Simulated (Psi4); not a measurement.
# Run report: SiH2OF, excited-state calculation

- system: SiH2OF, multiplicity 2
- method: TDDFT (PBEsol)/2ZaPa-NR, UKS (Psi4 1.11)

The geometry comes from this level: PBE0-D4/def2-TZVP.

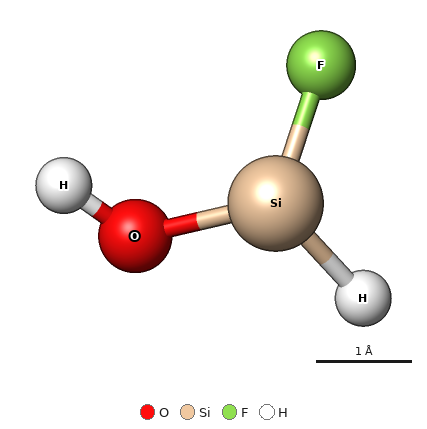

*The structure (ball-and-stick view, seen on its broad side).*

Bond lengths as drawn: F–Si 1.60 Å, H–O 0.96 Å, H–Si 1.49 Å and O–Si 1.64 Å.

Input file (calc.dat)
```python
memory 1.6 GB

molecule molecule1 {
  0 2
  O     -0.615200    -0.884600    -0.276300
  Si     0.283900     0.245700     0.493100
  F      0.207000     1.646500    -0.283100
  H     -1.564500    -0.765100    -0.338000
  H      1.688800    -0.242600     0.404400
}

set {
  basis                2ZaPa-NR
  reference            uks
  scf_type             disk_df
  save_jk              true
  dft_spherical_points 600
}

from psi4.driver.procrouting.response.scf_response import tdscf_excitations
E, wfn = energy('pbesol', return_wfn=True)
states = tdscf_excitations(wfn, states=8, tda=False)
print_variables()
```

Run as:
```bash
psi4 -n 1 calc.dat calc.out
```

Log
```
Psi4 1.11 release

   => Loading Basis Set <=

    Name: 2ZAPA-NR
    Role: ORBITAL
    Keyword: BASIS

         ---------------------------------------------------------
                                   SCF
                              UKS Reference
                        1 Threads,   1525 MiB Core
         ---------------------------------------------------------

  ==> Geometry <==

    Molecular point group: c1
    Full point group: C1

    Geometry (in Angstrom), charge = 0, multiplicity = 2:

       Center              X                  Y                   Z               Mass
    ------------   -----------------  -----------------  -----------------  -----------------
         O           -0.648445985086    -1.238370847018    -0.338844329817    15.994914619570
         SI           0.250654014914    -0.108070847018     0.430555670183    27.976926534650
         F            0.173754014914     1.292729152982    -0.345644329817    18.998403162730
         H           -1.597745985086    -1.118870847018    -0.400544329817     1.007825032230
         H            1.655554014914    -0.596370847018     0.341855670183     1.007825032230

  Running in c1 symmetry.

  Rotational constants: A =      0.93446  B =      0.25550  C =      0.20978 [cm^-1]
  Rotational constants: A =  28014.42060  B =   7659.80779  C =   6288.91424 [MHz]
  Nuclear repulsion =  110.136766909271230

  Charge       = 0
  Multiplicity = 2
  Electrons    = 33
  Nalpha       = 17
  Nbeta        = 16

  ==> Algorithm <==

  SCF Algorithm Type is DISK_DF.
  DIIS enabled.
  MOM disabled.
  Fractional occupation disabled.
  Guess Type is SAD.
  Energy threshold   = 1.00e-06
  Density threshold  = 1.00e-06
  Integral threshold = 1.00e-12

  ==> Primary Basis <==

  Basis Set: 2ZAPA-NR
    Blend: 2ZAPA-NR
    Number of shells: 35
    Number of basis functions: 75
    Number of Cartesian functions: 79
    Spherical Harmonics?: true
    Max angular momentum: 2

  ==> Valid Lebedev Grids <==

	     Points       Order
	          1           0
	          6           3
	         14           5
	         26           7
	         38           9
	         50          11
	         74          13
	         86          15
	        110          17
	        146          19
	        170          21
	        194          23
	        230          25
	        266          27
	        302          29
	        350          31
	        434          35
	        590          41
	        770          47
	        974          53
	       1202          59
	       1454          65
	       1730          71
	       2030          77
	       2354          83
	       2702          89
	       3074          95
	       3470         101
	       3890         107
	       4334         113
	       4802         119
	       5294         125
	       5810         131

RuntimeError:
Fatal Error: Invalid number of spherical points (not a Lebedev number)

Printing out the relevant lines from the Psithon --> Python processed input file:
    core.set_global_option("REFERENCE", "uks")
    core.set_global_option("SCF_TYPE", "disk_df")
    core.set_global_option("SAVE_JK", "true")
    core.set_global_option("DFT_SPHERICAL_POINTS", 600)
    from psi4.driver.procrouting.response.scf_response import tdscf_excitations
--> E, wfn = energy('pbesol', return_wfn=True)
    states = tdscf_excitations(wfn, states=8, tda=False)
    print_variables()

!----------------------------------------------------------------------------------!
!                                                                                  !
! Fatal Error: Invalid number of spherical points (not a Lebedev number)           !
!                                                                                  !
!----------------------------------------------------------------------------------!

    Psi4 run time: 0:00:00.17
```

What the run reported

- outcome: refused by the program
- hardware: 1 thread of Intel Xeon @ 2.50GHz (Skylake/Cascade Lake), 64 GiB of memory available, shared host

Some settings of this run were drawn to be unusual or wrong (dft_spherical_points set to 600). The program refused the input: “Fatal Error: Invalid number of spherical points (not a Lebedev number)”

The Psi4 run behind this (5 atoms in its input) lasted 1.5 s of wall time on one thread of Intel Xeon Platinum 8259CL (Skylake/Cascade Lake). The machine was shared with other jobs.
